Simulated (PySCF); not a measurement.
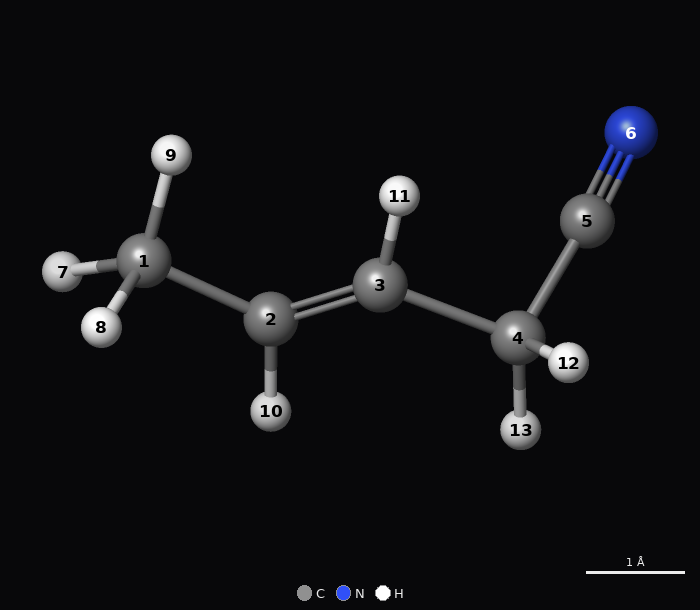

The atoms are numbered. Geometry: a distorted geometry made from a computed GFN2-xTB structure, not a minimum.

What are the angles C1–C2–C3, C1–C2–H10, C2–C1–H7, C2–C1–H8, C2–C1–H9, C2–C3–C4, C2–C3–H11, C3–C2–H10, C3–C4–C5, C3–C4–H12, C4–C3–H11, C5–C4–H12?

| angle | degrees |
| --- | --- |
| C1–C2–C3 | 122.5 |
| C1–C2–H10 | 118.8 |
| C2–C1–H7 | 110.1 |
| C2–C1–H8 | 106.8 |
| C2–C1–H9 | 104.9 |
| C2–C3–C4 | 127.3 |
| C2–C3–H11 | 126.5 |
| C3–C2–H10 | 116.4 |
| C3–C4–C5 | 103.5 |
| C3–C4–H12 | 108.6 |
| C4–C3–H11 | 103.5 |
| C5–C4–H12 | 106.2 |

Time and hardware: the PBE0/pcSseg-1 NMR shielding run behind this (13 atoms in its input) needed 14 s of wall time on one thread (processor not recorded).
